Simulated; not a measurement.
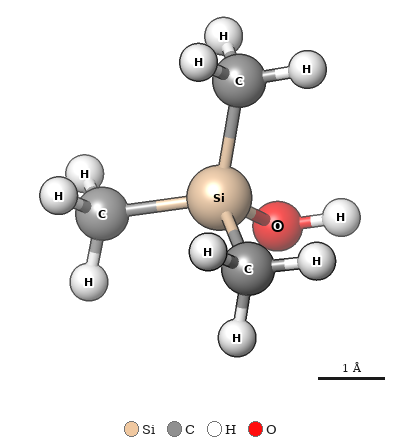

Fig. 1: The starting structure (ball-and-stick view, seen at a tilt). Bond lengths as drawn: C–H 1.10 Å, C–Si 1.87 to 1.88 Å, H–O 1.02 Å and O–Si 1.71 Å.

**Molecular dynamics, with input and output: C3H10OSi (part 1 of 5)**

- system: C3H10OSi
- method: RKS B3LYP-D4/STO-3G

It belongs to a series of runs on one base structure; here: dynamics from the start.

### The input
```yaml
crystal:
  periodic: [false, false, false]
  atoms:
    - { symbol: Si, position_ang: [0.049526, -0.033951, 0.018224] }
    - { symbol: C, position_ang: [-0.010225, -0.080943, 1.899508] }
    - { symbol: H, position_ang: [-1.040184, -0.139387, 2.273965] }
    - { symbol: H, position_ang: [0.53793, -0.944094, 2.297383] }
    - { symbol: H, position_ang: [0.442868, 0.823893, 2.324114] }
    - { symbol: C, position_ang: [1.824637, 0.065373, -0.570827] }
    - { symbol: H, position_ang: [2.398488, -0.814912, -0.25502] }
    - { symbol: H, position_ang: [1.877952, 0.122129, -1.66524] }
    - { symbol: H, position_ang: [2.326258, 0.953377, -0.16593] }
    - { symbol: C, position_ang: [-0.919262, 1.470967, -0.566174] }
    - { symbol: H, position_ang: [-1.967797, 1.43154, -0.243682] }
    - { symbol: H, position_ang: [-0.484565, 2.393239, -0.159812] }
    - { symbol: H, position_ang: [-0.909981, 1.553539, -1.660368] }
    - { symbol: O, position_ang: [-0.569339, -1.480243, -0.664686] }
    - { symbol: H, position_ang: [-1.538704, -1.516628, -0.338556] }
basis:
  gaussian: { orbitals: STO-3G }
hamiltonian:
  xc: b3lyp
  dispersion: d4
md:
  timestep: 0.5
  n_steps: 166
  ensemble: nve
  temperature: 500.0
  initial_velocities: maxwell_boltzmann
  seed: 817338
```

Hardware: 1 thread of Arm Neoverse V1, 24 GiB of memory available, shared host.

Launched with:
```bash
dft run input.yaml --threads 1 --pin off --max-ram 2048MiB --backend cpu --events-out ev --progress --plain --runs-dir out
```

### What the program printed
```
Engine: dft, aarch64-unknown-linux-gnu
Functional definition: B3LYP
  parameter a0 = 0.2
  parameter ax = 0.72
  parameter ac = 0.81
  exchange = (1 - a0 - ax)*slater_x + ax*b88_x + a0*exact_x
  correlation = (1 - ac)*vwn_rpa_c + ac*lyp_c
559 factors; integrals over basis functions are off by at most 2.1e-5 eV
mean field evaluation 1: about -13040.5735 eV, gradient 2.5e1 eV
mean field evaluation 2: about -13040.1268 eV, gradient 2.9e1 eV
mean field evaluation 4: about -13042.5720 eV, gradient 9.0e-1 eV
mean field evaluation 8: about -13042.4981 eV, gradient 1.3e-2 eV
mean field -13042.49810677 eV, -479.3029649010 hartree, gradient 2.1e-5 eV, S^2 0.000000; 0 other end points of the search recorded, 0 dependent functions left out
the calculation of the forces begins
reference -13042.49832610 eV, -479.3029729612 hartree; 25, 25 occupied and 14, 14 virtual orbitals, 559 factors
md step     0: t =     0.00 fs  T =   500.0 K  F+E_penalty+E_count = -13042.98051757 eV  E_kin = 0.840190 eV  conserved = -13042.14032758 eV  (21 SCF iters)
these checks for a lower state are left out or cut short: starts, cluster_reference, orbital_swaps, neighbouring_geometries, increment
559 factors; integrals over basis functions are off by at most 2.0e-5 eV
mean field evaluation 16: about -13042.4674 eV, gradient 1.6e-1 eV
mean field -13042.46751473 eV, -479.3018406645 hartree, gradient 9.9e-6 eV, S^2 0.000000; 0 other end points of the search recorded, 0 dependent functions left out
the calculation of the forces begins
reference -13042.46773390 eV, -479.3018487187 hartree; 25, 25 occupied and 14, 14 virtual orbitals, 559 factors
md step     1: t =     0.50 fs  T =   482.1 K  F+E_penalty+E_count = -13042.94999752 eV  E_kin = 0.810115 eV  conserved = -13042.13988296 eV  (25 SCF iters, 3 dispersion substeps)
[... from here on the SCF iterations and repeated set-up lines of each step are left out, up to the last step ...]
md step     2: t =     1.00 fs  T =   434.1 K  F+E_penalty+E_count = -13042.86740498 eV  E_kin = 0.729382 eV  conserved = -13042.13802347 eV  (24 SCF iters, 3 dispersion substeps)
md step     3: t =     1.50 fs  T =   373.3 K  F+E_penalty+E_count = -13042.76265059 eV  E_kin = 0.627213 eV  conserved = -13042.13543751 eV  (25 SCF iters, 3 dispersion substeps)
md step     4: t =     2.00 fs  T =   322.9 K  F+E_penalty+E_count = -13042.67608412 eV  E_kin = 0.542660 eV  conserved = -13042.13342424 eV  (25 SCF iters, 3 dispersion substeps)
md step     5: t =     2.50 fs  T =   300.9 K  F+E_penalty+E_count = -13042.63870505 eV  E_kin = 0.505584 eV  conserved = -13042.13312089 eV  (23 SCF iters, 3 dispersion substeps)
md step     6: t =     3.00 fs  T =   309.8 K  F+E_penalty+E_count = -13042.65527920 eV  E_kin = 0.520655 eV  conserved = -13042.13462443 eV  (24 SCF iters, 3 dispersion substeps)
md step     7: t =     3.50 fs  T =   336.8 K  F+E_penalty+E_count = -13042.70285079 eV  E_kin = 0.565918 eV  conserved = -13042.13693323 eV  (25 SCF iters, 3 dispersion substeps)
md step     8: t =     4.00 fs  T =   361.1 K  F+E_penalty+E_count = -13042.74551102 eV  E_kin = 0.606746 eV  conserved = -13042.13876518 eV  (25 SCF iters, 3 dispersion substeps)
md step     9: t =     4.50 fs  T =   365.7 K  F+E_penalty+E_count = -13042.75382799 eV  E_kin = 0.614458 eV  conserved = -13042.13937012 eV  (24 SCF iters, 3 dispersion substeps)
md step    10: t =     5.00 fs  T =   344.1 K  F+E_penalty+E_count = -13042.71689468 eV  E_kin = 0.578175 eV  conserved = -13042.13871924 eV  (25 SCF iters, 3 dispersion substeps)
md step    11: t =     5.50 fs  T =   301.3 K  F+E_penalty+E_count = -13042.64350714 eV  E_kin = 0.506260 eV  conserved = -13042.13724672 eV  (25 SCF iters, 3 dispersion substeps)
md step    12: t =     6.00 fs  T =   250.1 K  F+E_penalty+E_count = -13042.55584267 eV  E_kin = 0.420306 eV  conserved = -13042.13553636 eV  (24 SCF iters, 3 dispersion substeps)
md step    13: t =     6.50 fs  T =   206.0 K  F+E_penalty+E_count = -13042.48033592 eV  E_kin = 0.346206 eV  conserved = -13042.13413021 eV  (25 SCF iters, 3 dispersion substeps)
md step    14: t =     7.00 fs  T =   181.8 K  F+E_penalty+E_count = -13042.43896695 eV  E_kin = 0.305542 eV  conserved = -13042.13342480 eV  (24 SCF iters, 3 dispersion substeps)
md step    15: t =     7.50 fs  T =   184.0 K  F+E_penalty+E_count = -13042.44282090 eV  E_kin = 0.309215 eV  conserved = -13042.13360588 eV  (24 SCF iters, 3 dispersion substeps)
md step    16: t =     8.00 fs  T =   210.9 K  F+E_penalty+E_count = -13042.48905651 eV  E_kin = 0.354439 eV  conserved = -13042.13461755 eV  (25 SCF iters, 3 dispersion substeps)
md step    17: t =     8.50 fs  T =   253.3 K  F+E_penalty+E_count = -13042.56176967 eV  E_kin = 0.425583 eV  conserved = -13042.13618655 eV  (23 SCF iters, 3 dispersion substeps)
md step    18: t =     9.00 fs  T =   296.7 K  F+E_penalty+E_count = -13042.63640767 eV  E_kin = 0.498526 eV  conserved = -13042.13788127 eV  (24 SCF iters, 3 dispersion substeps)
md step    19: t =     9.50 fs  T =   325.9 K  F+E_penalty+E_count = -13042.68677745 eV  E_kin = 0.547598 eV  conserved = -13042.13917946 eV  (24 SCF iters, 3 dispersion substeps)
md step    20: t =    10.00 fs  T =   329.6 K  F+E_penalty+E_count = -13042.69343307 eV  E_kin = 0.553872 eV  conserved = -13042.13956140 eV  (25 SCF iters, 3 dispersion substeps)
md step    21: t =    10.50 fs  T =   305.3 K  F+E_penalty+E_count = -13042.65176586 eV  E_kin = 0.513081 eV  conserved = -13042.13868526 eV  (25 SCF iters, 3 dispersion substeps)
md step    22: t =    11.00 fs  T =   261.9 K  F+E_penalty+E_count = -13042.57684530 eV  E_kin = 0.440165 eV  conserved = -13042.13668071 eV  (25 SCF iters, 3 dispersion substeps)
md step    23: t =    11.50 fs  T =   218.0 K  F+E_penalty+E_count = -13042.50068747 eV  E_kin = 0.366325 eV  conserved = -13042.13436231 eV  (25 SCF iters, 3 dispersion substeps)
md step    24: t =    12.00 fs  T =   194.2 K  F+E_penalty+E_count = -13042.45930588 eV  E_kin = 0.326328 eV  conserved = -13042.13297756 eV  (24 SCF iters, 3 dispersion substeps)
md step    25: t =    12.50 fs  T =   202.6 K  F+E_penalty+E_count = -13042.47390170 eV  E_kin = 0.340510 eV  conserved = -13042.13339184 eV  (25 SCF iters, 3 dispersion substeps)
md step    26: t =    13.00 fs  T =   239.7 K  F+E_penalty+E_count = -13042.53820781 eV  E_kin = 0.402859 eV  conserved = -13042.13534867 eV  (25 SCF iters, 3 dispersion substeps)
md step    27: t =    13.50 fs  T =   288.4 K  F+E_penalty+E_count = -13042.62221709 eV  E_kin = 0.484540 eV  conserved = -13042.13767700 eV  (25 SCF iters, 3 dispersion substeps)
md step    28: t =    14.00 fs  T =   327.6 K  F+E_penalty+E_count = -13042.68964720 eV  E_kin = 0.550482 eV  conserved = -13042.13916470 eV  (25 SCF iters, 3 dispersion substeps)
md step    29: t =    14.50 fs  T =   343.5 K  F+E_penalty+E_count = -13042.71642700 eV  E_kin = 0.577155 eV  conserved = -13042.13927177 eV  (25 SCF iters, 3 dispersion substeps)
md step    30: t =    15.00 fs  T =   334.0 K  F+E_penalty+E_count = -13042.69952862 eV  E_kin = 0.561330 eV  conserved = -13042.13819878 eV  (25 SCF iters, 3 dispersion substeps)
md step    31: t =    15.50 fs  T =   308.2 K  F+E_penalty+E_count = -13042.65450062 eV  E_kin = 0.517926 eV  conserved = -13042.13657477 eV  (25 SCF iters, 3 dispersion substeps)
md step    32: t =    16.00 fs  T =   280.3 K  F+E_penalty+E_count = -13042.60613564 eV  E_kin = 0.471081 eV  conserved = -13042.13505480 eV  (24 SCF iters, 3 dispersion substeps)
md step    33: t =    16.50 fs  T =   264.1 K  F+E_penalty+E_count = -13042.57795106 eV  E_kin = 0.443803 eV  conserved = -13042.13414769 eV  (24 SCF iters, 3 dispersion substeps)
md step    34: t =    17.00 fs  T =   267.8 K  F+E_penalty+E_count = -13042.58415646 eV  E_kin = 0.450088 eV  conserved = -13042.13406889 eV  (24 SCF iters, 3 dispersion substeps)
md step    35: t =    17.50 fs  T =   292.4 K  F+E_penalty+E_count = -13042.62604734 eV  E_kin = 0.491282 eV  conserved = -13042.13476491 eV  (25 SCF iters, 3 dispersion substeps)
md step    36: t =    18.00 fs  T =   331.3 K  F+E_penalty+E_count = -13042.69268451 eV  E_kin = 0.556688 eV  conserved = -13042.13599646 eV  (21 SCF iters, 3 dispersion substeps)
md step    37: t =    18.50 fs  T =   373.3 K  F+E_penalty+E_count = -13042.76465142 eV  E_kin = 0.627221 eV  conserved = -13042.13743076 eV  (25 SCF iters, 3 dispersion substeps)
md step    38: t =    19.00 fs  T =   405.1 K  F+E_penalty+E_count = -13042.81945746 eV  E_kin = 0.680760 eV  conserved = -13042.13869789 eV  (25 SCF iters, 3 dispersion substeps)
md step    39: t =    19.50 fs  T =   415.5 K  F+E_penalty+E_count = -13042.83761790 eV  E_kin = 0.698204 eV  conserved = -13042.13941373 eV  (24 SCF iters, 3 dispersion substeps)
md step    40: t =    20.00 fs  T =   398.5 K  F+E_penalty+E_count = -13042.80883524 eV  E_kin = 0.669599 eV  conserved = -13042.13923657 eV  (25 SCF iters, 3 dispersion substeps)
md step    41: t =    20.50 fs  T =   356.6 K  F+E_penalty+E_count = -13042.73719383 eV  E_kin = 0.599170 eV  conserved = -13042.13802433 eV  (25 SCF iters, 3 dispersion substeps)
md step    42: t =    21.00 fs  T =   301.6 K  F+E_penalty+E_count = -13042.64282378 eV  E_kin = 0.506743 eV  conserved = -13042.13608108 eV  (25 SCF iters, 3 dispersion substeps)
md step    43: t =    21.50 fs  T =   251.3 K  F+E_penalty+E_count = -13042.55658007 eV  E_kin = 0.422330 eV  conserved = -13042.13424989 eV  (24 SCF iters, 3 dispersion substeps)
md step    44: t =    22.00 fs  T =   222.2 K  F+E_penalty+E_count = -13042.50687909 eV  E_kin = 0.373331 eV  conserved = -13042.13354854 eV  (24 SCF iters, 3 dispersion substeps)
md step    45: t =    22.50 fs  T =   220.2 K  F+E_penalty+E_count = -13042.50448707 eV  E_kin = 0.370055 eV  conserved = -13042.13443215 eV  (25 SCF iters, 3 dispersion substeps)
md step    46: t =    23.00 fs  T =   237.8 K  F+E_penalty+E_count = -13042.53594960 eV  E_kin = 0.399593 eV  conserved = -13042.13635653 eV  (25 SCF iters, 3 dispersion substeps)
md step    47: t =    23.50 fs  T =   258.0 K  F+E_penalty+E_count = -13042.57173600 eV  E_kin = 0.433572 eV  conserved = -13042.13816394 eV  (25 SCF iters, 3 dispersion substeps)
md step    48: t =    24.00 fs  T =   264.6 K  F+E_penalty+E_count = -13042.58355427 eV  E_kin = 0.444638 eV  conserved = -13042.13891623 eV  (25 SCF iters, 3 dispersion substeps)
md step    49: t =    24.50 fs  T =   250.2 K  F+E_penalty+E_count = -13042.55878622 eV  E_kin = 0.420390 eV  conserved = -13042.13839658 eV  (25 SCF iters, 3 dispersion substeps)
md step    50: t =    25.00 fs  T =   218.5 K  F+E_penalty+E_count = -13042.50424728 eV  E_kin = 0.367196 eV  conserved = -13042.13705080 eV  (25 SCF iters, 3 dispersion substeps)
md step    51: t =    25.50 fs  T =   181.1 K  F+E_penalty+E_count = -13042.43986060 eV  E_kin = 0.304283 eV  conserved = -13042.13557741 eV  (25 SCF iters, 3 dispersion substeps)
md step    52: t =    26.00 fs  T =   150.9 K  F+E_penalty+E_count = -13042.38808149 eV  E_kin = 0.253537 eV  conserved = -13042.13454419 eV  (25 SCF iters, 3 dispersion substeps)
md step    53: t =    26.50 fs  T =   137.3 K  F+E_penalty+E_count = -13042.36497376 eV  E_kin = 0.230771 eV  conserved = -13042.13420276 eV  (22 SCF iters, 3 dispersion substeps)
md step    54: t =    27.00 fs  T =   143.7 K  F+E_penalty+E_count = -13042.37596114 eV  E_kin = 0.241440 eV  conserved = -13042.13452079 eV  (20 SCF iters, 3 dispersion substeps)
md step    55: t =    27.50 fs  T =   167.1 K  F+E_penalty+E_count = -13042.41603841 eV  E_kin = 0.280726 eV  conserved = -13042.13531251 eV  (25 SCF iters, 3 dispersion substeps)
md step    56: t =    28.00 fs  T =   200.1 K  F+E_penalty+E_count = -13042.47258958 eV  E_kin = 0.336242 eV  conserved = -13042.13634785 eV  (25 SCF iters, 3 dispersion substeps)
md step    57: t =    28.50 fs  T =   233.1 K  F+E_penalty+E_count = -13042.52911793 eV  E_kin = 0.391723 eV  conserved = -13042.13739468 eV  (25 SCF iters, 3 dispersion substeps)
md step    58: t =    29.00 fs  T =   256.5 K  F+E_penalty+E_count = -13042.56914564 eV  E_kin = 0.430938 eV  conserved = -13042.13820777 eV  (25 SCF iters, 3 dispersion substeps)
md step    59: t =    29.50 fs  T =   262.9 K  F+E_penalty+E_count = -13042.58028841 eV  E_kin = 0.441766 eV  conserved = -13042.13852257 eV  (25 SCF iters, 3 dispersion substeps)
md step    60: t =    30.00 fs  T =   250.1 K  F+E_penalty+E_count = -13042.55844652 eV  E_kin = 0.420333 eV  conserved = -13042.13811370 eV  (25 SCF iters, 3 dispersion substeps)
md step    61: t =    30.50 fs  T =   222.6 K  F+E_penalty+E_count = -13042.51105730 eV  E_kin = 0.374097 eV  conserved = -13042.13696050 eV  (25 SCF iters, 3 dispersion substeps)
md step    62: t =    31.00 fs  T =   191.3 K  F+E_penalty+E_count = -13042.45691184 eV  E_kin = 0.321473 eV  conserved = -13042.13543888 eV  (24 SCF iters, 3 dispersion substeps)
md step    63: t =    31.50 fs  T =   170.0 K  F+E_penalty+E_count = -13042.41990900 eV  E_kin = 0.285596 eV  conserved = -13042.13431278 eV  (25 SCF iters, 3 dispersion substeps)
md step    64: t =    32.00 fs  T =   168.4 K  F+E_penalty+E_count = -13042.41735776 eV  E_kin = 0.283042 eV  conserved = -13042.13431558 eV  (25 SCF iters, 3 dispersion substeps)
md step    65: t =    32.50 fs  T =   186.7 K  F+E_penalty+E_count = -13042.44921720 eV  E_kin = 0.313678 eV  conserved = -13042.13553960 eV  (26 SCF iters, 3 dispersion substeps)
md step    66: t =    33.00 fs  T =   214.1 K  F+E_penalty+E_count = -13042.49698021 eV  E_kin = 0.359734 eV  conserved = -13042.13724630 eV  (26 SCF iters, 3 dispersion substeps)
md step    67: t =    33.50 fs  T =   235.8 K  F+E_penalty+E_count = -13042.53470042 eV  E_kin = 0.396313 eV  conserved = -13042.13838777 eV  (26 SCF iters, 3 dispersion substeps)
md step    68: t =    34.00 fs  T =   241.8 K  F+E_penalty+E_count = -13042.54461069 eV  E_kin = 0.406245 eV  conserved = -13042.13836601 eV  (25 SCF iters, 3 dispersion substeps)
md step    69: t =    34.50 fs  T =   231.4 K  F+E_penalty+E_count = -13042.52626236 eV  E_kin = 0.388893 eV  conserved = -13042.13736962 eV  (24 SCF iters, 3 dispersion substeps)
md step    70: t =    35.00 fs  T =   213.0 K  F+E_penalty+E_count = -13042.49406131 eV  E_kin = 0.357961 eV  conserved = -13042.13610069 eV  (25 SCF iters, 3 dispersion substeps)
md step    71: t =    35.50 fs  T =   197.4 K  F+E_penalty+E_count = -13042.46696944 eV  E_kin = 0.331748 eV  conserved = -13042.13522188 eV  (22 SCF iters, 3 dispersion substeps)
md step    72: t =    36.00 fs  T =   192.5 K  F+E_penalty+E_count = -13042.45843451 eV  E_kin = 0.323444 eV  conserved = -13042.13499095 eV  (25 SCF iters, 3 dispersion substeps)
md step    73: t =    36.50 fs  T =   200.4 K  F+E_penalty+E_count = -13042.47210307 eV  E_kin = 0.336814 eV  conserved = -13042.13528875 eV  (25 SCF iters, 3 dispersion substeps)
md step    74: t =    37.00 fs  T =   218.6 K  F+E_penalty+E_count = -13042.50325562 eV  E_kin = 0.367396 eV  conserved = -13042.13586011 eV  (25 SCF iters, 3 dispersion substeps)
md step    75: t =    37.50 fs  T =   241.7 K  F+E_penalty+E_count = -13042.54259583 eV  E_kin = 0.406095 eV  conserved = -13042.13650114 eV  (24 SCF iters, 3 dispersion substeps)
md step    76: t =    38.00 fs  T =   263.3 K  F+E_penalty+E_count = -13042.57956616 eV  E_kin = 0.442473 eV  conserved = -13042.13709291 eV  (24 SCF iters, 3 dispersion substeps)
md step    77: t =    38.50 fs  T =   277.9 K  F+E_penalty+E_count = -13042.60447314 eV  E_kin = 0.466920 eV  conserved = -13042.13755276 eV  (24 SCF iters, 3 dispersion substeps)
md step    78: t =    39.00 fs  T =   281.0 K  F+E_penalty+E_count = -13042.61003243 eV  E_kin = 0.472254 eV  conserved = -13042.13777794 eV  (24 SCF iters, 3 dispersion substeps)
md step    79: t =    39.50 fs  T =   271.0 K  F+E_penalty+E_count = -13042.59307882 eV  E_kin = 0.455437 eV  conserved = -13042.13764210 eV  (24 SCF iters, 3 dispersion substeps)
md step    80: t =    40.00 fs  T =   249.6 K  F+E_penalty+E_count = -13042.55644849 eV  E_kin = 0.419382 eV  conserved = -13042.13706605 eV  (25 SCF iters, 3 dispersion substeps)
md step    81: t =    40.50 fs  T =   222.4 K  F+E_penalty+E_count = -13042.50991576 eV  E_kin = 0.373766 eV  conserved = -13042.13614934 eV  (25 SCF iters, 3 dispersion substeps)
md step    82: t =    41.00 fs  T =   198.2 K  F+E_penalty+E_count = -13042.46826056 eV  E_kin = 0.332994 eV  conserved = -13042.13526679 eV  (24 SCF iters, 3 dispersion substeps)
md step    83: t =    41.50 fs  T =   184.7 K  F+E_penalty+E_count = -13042.44532116 eV  E_kin = 0.310373 eV  conserved = -13042.13494858 eV  (25 SCF iters, 3 dispersion substeps)
md step    84: t =    42.00 fs  T =   184.8 K  F+E_penalty+E_count = -13042.44607490 eV  E_kin = 0.310572 eV  conserved = -13042.13550337 eV  (26 SCF iters, 3 dispersion substeps)
md step    85: t =    42.50 fs  T =   193.8 K  F+E_penalty+E_count = -13042.46232134 eV  E_kin = 0.325660 eV  conserved = -13042.13666168 eV  (26 SCF iters, 3 dispersion substeps)
md step    86: t =    43.00 fs  T =   201.9 K  F+E_penalty+E_count = -13042.47691955 eV  E_kin = 0.339260 eV  conserved = -13042.13765933 eV  (26 SCF iters, 3 dispersion substeps)
md step    87: t =    43.50 fs  T =   200.7 K  F+E_penalty+E_count = -13042.47510860 eV  E_kin = 0.337301 eV  conserved = -13042.13780724 eV  (25 SCF iters, 3 dispersion substeps)
md step    88: t =    44.00 fs  T =   189.0 K  F+E_penalty+E_count = -13042.45461525 eV  E_kin = 0.317562 eV  conserved = -13042.13705368 eV  (25 SCF iters, 3 dispersion substeps)
md step    89: t =    44.50 fs  T =   172.9 K  F+E_penalty+E_count = -13042.42645526 eV  E_kin = 0.290455 eV  conserved = -13042.13600056 eV  (22 SCF iters, 3 dispersion substeps)
md step    90: t =    45.00 fs  T =   161.2 K  F+E_penalty+E_count = -13042.40620895 eV  E_kin = 0.270858 eV  conserved = -13042.13535114 eV  (25 SCF iters, 3 dispersion substeps)
md step    91: t =    45.50 fs  T =   159.7 K  F+E_penalty+E_count = -13042.40363706 eV  E_kin = 0.268277 eV  conserved = -13042.13536032 eV  (24 SCF iters, 3 dispersion substeps)
md step    92: t =    46.00 fs  T =   168.3 K  F+E_penalty+E_count = -13042.41860092 eV  E_kin = 0.282804 eV  conserved = -13042.13579730 eV  (25 SCF iters, 3 dispersion substeps)
md step    93: t =    46.50 fs  T =   183.2 K  F+E_penalty+E_count = -13042.44412728 eV  E_kin = 0.307824 eV  conserved = -13042.13630336 eV  (25 SCF iters, 3 dispersion substeps)
md step    94: t =    47.00 fs  T =   199.4 K  F+E_penalty+E_count = -13042.47174494 eV  E_kin = 0.335072 eV  conserved = -13042.13667312 eV  (25 SCF iters, 3 dispersion substeps)
md step    95: t =    47.50 fs  T =   213.0 K  F+E_penalty+E_count = -13042.49485805 eV  E_kin = 0.357976 eV  conserved = -13042.13688159 eV  (24 SCF iters, 3 dispersion substeps)
```

Timing: the B3LYP-D4/STO-3G dynamics run behind this (15 atoms in its input) needed 8.5 min of wall time on one thread of Arm Neoverse V1. The machine was shared with other jobs. The program was a development build.
